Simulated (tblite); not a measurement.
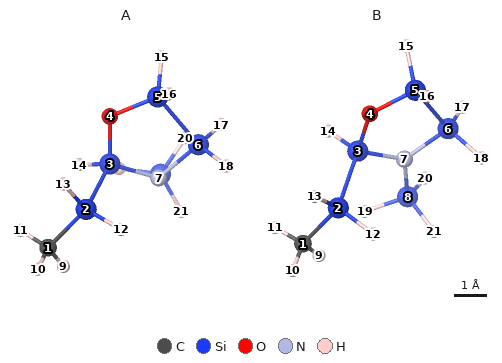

Two geometries of CH13NOSi5, drawn at one scale. One is the start of a relaxation, the other its converged end. A ball-and-stick model, seen from a free direction.

The calculation used tblite 0.8.0, GFN2-xTB geometry optimisation, gas phase. 

Question: Which geometry has the lower energy?

Answer: Structure B is the relaxed one. The largest moves after the best rigid fit, 1.57 Å, are those of H19 and H21. By element the largest moves are H 1.57 Å, Si 0.83 Å, N 0.63 Å, O 0.54 Å, C 0.49 Å. Near-neighbour distances that change, for instance: Si2–Si3 2.233 → 2.294 Å, N7–Si8 1.788 → 1.735 Å, O4–Si5 1.669 → 1.638 Å, C1–Si2 1.871 → 1.902 Å. Bond angles that change, for instance: Si2–Si3–H14 106.0° → 121.4°, Si6–N7–Si8 107.3° → 120.9°, Si3–O4–Si5 113.7° → 126.1°. The energy falls by 29.6 kcal/mol in 163 geometry steps. Cost: 2.3 s on 1 thread of Arm Neoverse V1 (shared host).
